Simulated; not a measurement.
**C$_{3}$H$_{11}$AlO (charge +1): geometry relaxation (part 1 of 2)**

System: C$_{3}$H$_{11}$AlO, charge +1, multiplicity 2.
Method: wB97X-V/def2-SVP, UKS.

The geometry comes from this level: PBE0-D4/def2-TZVP. Figures and captions count atoms from 1; the log counts them from 0 in places.

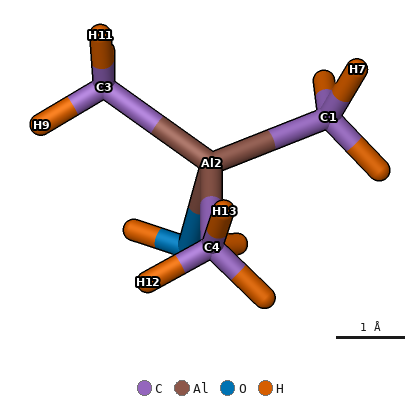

Fig. 1: The structure as given in the input (stick view, seen at a tilt; atoms are numbered from 1 in the order of the input). Sticks mark near contacts. Bond lengths as drawn: Al–C 1.97 to 1.98 Å, Al–O 2.06 Å, C–H 1.10 Å and H–O 0.96 Å.

## Input
```yaml
crystal:
  periodic: [false, false, false]
  atoms:
    - symbol: C
      position_ang: [-0.637980, 0.723110, -1.712710]
    - symbol: Al
      position_ang: [0.085580, -0.140530, -0.085580]
    - symbol: C
      position_ang: [1.698930, 0.654370, 0.740480]
    - symbol: C
      position_ang: [-0.210750, -2.071140, 0.142530]
    - symbol: O
      position_ang: [-1.268240, 0.678630, 1.227590]
    - symbol: H
      position_ang: [-0.585750, 1.818080, -1.686750]
    - symbol: H
      position_ang: [-0.069050, 0.414640, -2.597260]
    - symbol: H
      position_ang: [-1.679210, 0.445600, -1.917720]
    - symbol: H
      position_ang: [1.843550, 0.343900, 1.782560]
    - symbol: H
      position_ang: [1.707300, 1.750610, 0.717030]
    - symbol: H
      position_ang: [2.601530, 0.334090, 0.207600]
    - symbol: H
      position_ang: [-0.016600, -2.405220, 1.167190]
    - symbol: H
      position_ang: [0.454110, -2.651670, -0.507280]
    - symbol: H
      position_ang: [-1.233710, -2.369370, -0.110180]
    - symbol: H
      position_ang: [-0.808840, 1.221910, 1.877580]
    - symbol: H
      position_ang: [-1.880870, 1.252980, 0.754900]
basis:
  gaussian:
    orbitals: def2-SVP
magnetization:
  spin_polarized: true
  initial_magnetization: 1
total_charge: 1
relax: {}
hamiltonian:
  xc: {name: wB97X-V}
```

Hardware: 8 threads of Arm Neoverse V2, 24 GiB of memory available, shared host.

Command:
```bash
dft run run.yaml --threads 8 --pin off --max-ram 17400MiB --events-out events.jsonl --progress --plain --runs-dir runs
```

## What the program printed
```
The last accepted step is kept in runs//last_step.txt (removed where the run ends without a failure and the disk answers)
Functional definition: wB97X-V
  name "wB97X-V"
  parameter omega = 0.3/bohr
  parameter cx = 0.167
  parameter cx1 = 0.603
  parameter cx2 = 1.194
  parameter css0 = 0.556
  parameter css1 = -0.257
  parameter cos0 = 1.219
  parameter cos1 = -1.850
  parameter b = 6.0
  parameter c = 0.01
  exchange = spin_sum(e_x_unif_sr(omega)*poly(b97_u_x, 1 - cx, cx1, cx2)) + cx*exact_x_sr(omega) + exact_x_lr(omega)
  correlation = spin_sum(e_c_pw_same_spin*poly(b97_u_same, css0, css1))
      + integral(e_c_pw_opposite_spin*poly(b97_u_opposite, cos0, cos1)) + vv10(b, c)
1397 factors; integrals over basis functions are off by at most 4.1e-4 eV
465 factors; integrals over basis functions are off by at most 3.5e-7 eV
mean field evaluation 1: about -11907.9473 eV, gradient 4.9e1 eV
mean field evaluation 2: about -11912.0435 eV, gradient 3.9e1 eV
mean field evaluation 4: about -11917.8450 eV, gradient 1.2e0 eV
mean field evaluation 8: about -11917.8745 eV, gradient 7.0e-2 eV
mean field evaluation 16: about -11917.8748 eV, gradient 8.5e-4 eV
mean field evaluation 32: about -11917.8748 eV, gradient 1.7e-5 eV
mean field -11917.87483079 eV, -437.9738218059 hartree, gradient 4.9e-7 eV, S^2 0.759284; 2 other end points of the search recorded, 0 dependent functions left out
the calculation of the forces begins
reference -11917.87482881 eV, -437.9738217331 hartree; 25, 24 occupied and 104, 105 virtual orbitals, 1397 factors
relax step   1: F+E_penalty+E_count = -11917.87483079 eV  Δ(F+E_penalty+E_count) = +0.000e0 eV  max|allowed force component| = 3.380e0 eV/Å  Δτ_max = 0.0000 Å  (137 SCF iters, accepted)
these checks for a lower state are left out or cut short: starts, cluster_reference, orbital_swaps, neighbouring_geometries, increment
1397 factors; integrals over basis functions are off by at most 4.3e-4 eV
465 factors; integrals over basis functions are off by at most 3.6e-7 eV
mean field -11918.54291517 eV, -437.9983734541 hartree, gradient 1.7e-5 eV, S^2 0.756890; 0 other end points of the search recorded, 0 dependent functions left out
[... from here on the field's lines of each further geometry are left out, up to the last ...]
relax step   2: F+E_penalty+E_count = -11918.54291517 eV  Δ(F+E_penalty+E_count) = -6.681e-1 eV  max|allowed force component| = 2.281e0 eV/Å  Δτ_max = 0.1919 Å  (40 SCF iters, accepted)
relax step   3: F+E_penalty+E_count = -11918.78858784 eV  Δ(F+E_penalty+E_count) = -2.457e-1 eV  max|allowed force component| = 1.298e0 eV/Å  Δτ_max = 0.1594 Å  (35 SCF iters, accepted)
relax step   4: F+E_penalty+E_count = -11918.89359180 eV  Δ(F+E_penalty+E_count) = -1.050e-1 eV  max|allowed force component| = 7.023e-1 eV/Å  Δτ_max = 0.1138 Å  (35 SCF iters, accepted)
relax step   5: F+E_penalty+E_count = -11918.93676961 eV  Δ(F+E_penalty+E_count) = -4.318e-2 eV  max|allowed force component| = 2.767e-1 eV/Å  Δτ_max = 0.1158 Å  (34 SCF iters, accepted)
relax step   6: F+E_penalty+E_count = -11918.94370012 eV  Δ(F+E_penalty+E_count) = -6.931e-3 eV  max|allowed force component| = 1.270e-1 eV/Å  Δτ_max = 0.0346 Å  (30 SCF iters, accepted)
relax step   7: F+E_penalty+E_count = -11918.94568473 eV  Δ(F+E_penalty+E_count) = -1.985e-3 eV  max|allowed force component| = 3.647e-2 eV/Å  Δτ_max = 0.0138 Å  (31 SCF iters, accepted)
relax step   8: F+E_penalty+E_count = -11918.94596898 eV  Δ(F+E_penalty+E_count) = -2.842e-4 eV  max|allowed force component| = 2.937e-2 eV/Å  Δτ_max = 0.0108 Å  (29 SCF iters, accepted)
relax step   9: F+E_penalty+E_count = -11918.94606894 eV  Δ(F+E_penalty+E_count) = -9.996e-5 eV  max|allowed force component| = 1.472e-2 eV/Å  Δτ_max = 0.0090 Å  (29 SCF iters, accepted)
the calculation of the forces begins
reference -11918.94609213 eV, -438.0131899340 hartree; 25, 24 occupied and 104, 105 virtual orbitals, 1397 factors
relax step  10: F+E_penalty+E_count = -11918.94609408 eV  Δ(F+E_penalty+E_count) = -2.515e-5 eV  max|allowed force component| = 3.460e-3 eV/Å  Δτ_max = 0.0046 Å  (27 SCF iters, accepted)
```

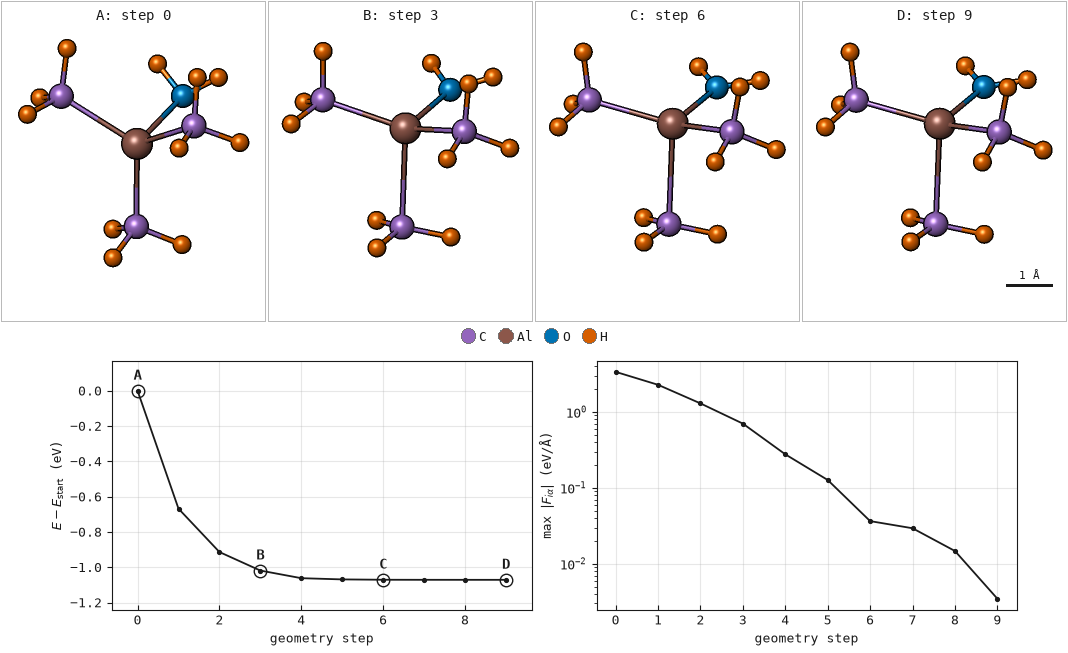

Fig. 2: Frames of the relaxation (ball-and-stick view, seen at a tilt) above the curves, on which the letters mark them (the first geometry is step 0 here and step 1 in the log).

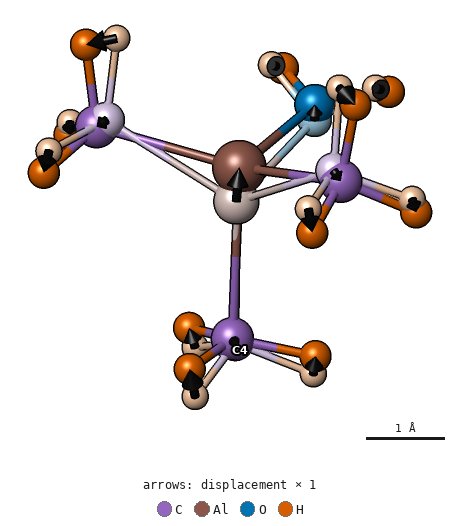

Fig. 3: Start (faint) and end (solid) with the displacements as black arrows, at true length (ball-and-stick view, seen at a tilt). The two geometries are laid on each other by the best rigid fit. After 9 geometry steps the energy has fallen by 1.071 eV. The largest force component goes from 3.4 to 0.0035 eV/Å. The largest moves after the best rigid fit, 0.46 Å, are those of Al2 and H13. By element the largest moves are Al 0.46 Å, H 0.45 Å, O 0.22 Å, C 0.17 Å. Among the contacts that change: Al2–C4 1.966 → 2.343 Å, Al2–O5 2.056 → 1.947 Å, Al2–C3 1.979 → 1.936 Å, C1–H6 1.097 → 1.106 Å. Among the angles that change: C1–Al2–C3 117.8° → 140.8°, C1–Al2–C4 117.9° → 100.0°, Al2–C4–H13 111.1° → 95.8°. (Atoms are counted from 1 in the order of the input.)

```
1397 factors; integrals over basis functions are off by at most 4.4e-4 eV
465 factors; integrals over basis functions are off by at most 4.1e-7 eV
mean field -11918.94609408 eV, -438.0131900057 hartree, gradient 1.5e-5 eV, S^2 0.753761; 1 other end points of the search recorded, 0 dependent functions left out
the calculation of the forces begins
reference -11918.94609213 eV, -438.0131899340 hartree; 25, 24 occupied and 104, 105 virtual orbitals, 1397 factors
Total energy: -11918.94609213 eV, -438.0131899340 hartree
Atom 0 at    -0.717799     0.614001    -1.818916 Å, force     0.000490    -0.003460     0.001606 eV/Å
Atom 1 at     0.105529     0.317724    -0.091680 Å, force    -0.000079    -0.000068     0.000046 eV/Å
Atom 2 at     1.798099     0.540154     0.821960 Å, force    -0.001678    -0.003385    -0.000679 eV/Å
Atom 3 at    -0.148006    -2.004593     0.084940 Å, force     0.000047     0.000643    -0.000011 eV/Å
Atom 4 at    -1.233708     0.890297     1.200252 Å, force    -0.003187     0.003420     0.003081 eV/Å
Atom 5 at    -0.706786     1.693623    -2.057468 Å, force    -0.000264     0.001586    -0.000609 eV/Å
Atom 6 at    -0.153364     0.105168    -2.619055 Å, force    -0.000288     0.001384    -0.000709 eV/Å
Atom 7 at    -1.763554     0.268375    -1.887828 Å, force     0.000062     0.000459    -0.000739 eV/Å
Atom 8 at     1.806161     0.163657     1.859262 Å, force     0.000765     0.000436    -0.000018 eV/Å
Atom 9 at     2.066996     1.612200     0.853995 Å, force     0.000629     0.001543     0.000344 eV/Å
Atom 10 at     2.610316     0.023985     0.281967 Å, force     0.000728     0.001362     0.000366 eV/Å
Atom 11 at     0.104337    -2.144674     1.143532 Å, force    -0.000250    -0.000450     0.000061 eV/Å
Atom 12 at     0.622313    -2.257293    -0.655758 Å, force    -0.000207    -0.000351     0.000145 eV/Å
Atom 13 at    -1.196420    -2.106549    -0.222227 Å, force    -0.000060    -0.000470     0.000224 eV/Å
Atom 14 at    -1.051605     1.125956     2.125942 Å, force     0.001132    -0.001281    -0.001971 eV/Å
Atom 15 at    -2.142508     1.157959     0.981061 Å, force     0.002159    -0.001367    -0.001138 eV/Å
Dipole moment:    -0.624123     0.031372     0.595495 e Å
```

## Trajectory as extended XYZ (Å, eV, eV/Å), 10 frames, from step=1 to step=10
```
16
Properties=species:S:1:pos:R:3:forces:R:3 step=1 energy=-11917.87483
C    -0.6380    0.7231   -1.7127   -0.4439  -0.8607  -0.4488
Al    0.0856   -0.1405   -0.0856   -0.0297   3.1530   0.1271
C     1.6989    0.6544    0.7405    0.3934  -0.8872   0.4351
C    -0.2107   -2.0711    0.1425   -0.3057  -3.3799   0.1917
O    -1.2682    0.6786    1.2276    0.6503  -0.6961  -0.6379
H    -0.5857    1.8181   -1.6867    0.2080   0.3016   0.5128
H    -0.0691    0.4146   -2.5973    0.2235  -0.1983  -0.1711
H    -1.6792    0.4456   -1.9177   -0.2505  -0.0593  -0.0762
H     1.8436    0.3439    1.7826    0.0622  -0.0678   0.2521
H     1.7073    1.7506    0.7170   -0.4905   0.3224  -0.2237
H     2.6015    0.3341    0.2076    0.1780  -0.1959  -0.2191
H    -0.0166   -2.4052    1.1672    0.2746   0.7424   0.5489
H     0.4541   -2.6517   -0.5073    0.4988   0.4941  -0.4616
H    -1.2337   -2.3694   -0.1102   -0.5129   0.7640  -0.2781
H    -0.8088    1.2219    1.8776    0.0193   0.2766   0.4836
H    -1.8809    1.2530    0.7549   -0.4749   0.2912  -0.0347
16
Properties=species:S:1:pos:R:3:forces:R:3 step=2 energy=-11918.54291
C    -0.6996    0.6291   -1.7895    0.2317  -0.3753   0.3443
Al    0.0822   -0.0134   -0.0784    0.0187   1.8270   0.0390
C     1.7701    0.5568    0.8029   -0.3459  -0.3574  -0.2597
C    -0.1756   -2.0220    0.1099   -0.2926  -2.2814   0.2110
O    -1.2788    0.7242    1.2390    0.3426   0.4234  -0.3117
H    -0.6122    1.7285   -1.6949   -0.0329   0.0469  -0.0832
H    -0.0858    0.3109   -2.6497    0.0068   0.0265   0.0341
H    -1.7464    0.3619   -2.0073    0.0095   0.0098   0.0844
H     1.9276    0.2561    1.8515   -0.0833   0.0127  -0.0129
H     1.7119    1.6605    0.7414    0.0841   0.0444   0.0389
H     2.6505    0.2291    0.2239   -0.0324   0.0277  -0.0084
H     0.0472   -2.2372    1.1760    0.0302   0.3686  -0.2398
H     0.5423   -2.5013   -0.5875   -0.0904   0.4048   0.0971
H    -1.2351   -2.1997   -0.1698    0.2512   0.3599  -0.0079
H    -0.9082    1.2427    1.9831   -0.1980  -0.2651  -0.1192
H    -1.9901    1.2737    0.8495    0.1010  -0.2726   0.1941
```

Timing: the run behind this (16 atoms in its input) took 59 s on 8 threads of Arm Neoverse V2. The machine was shared, and the program was a development build.
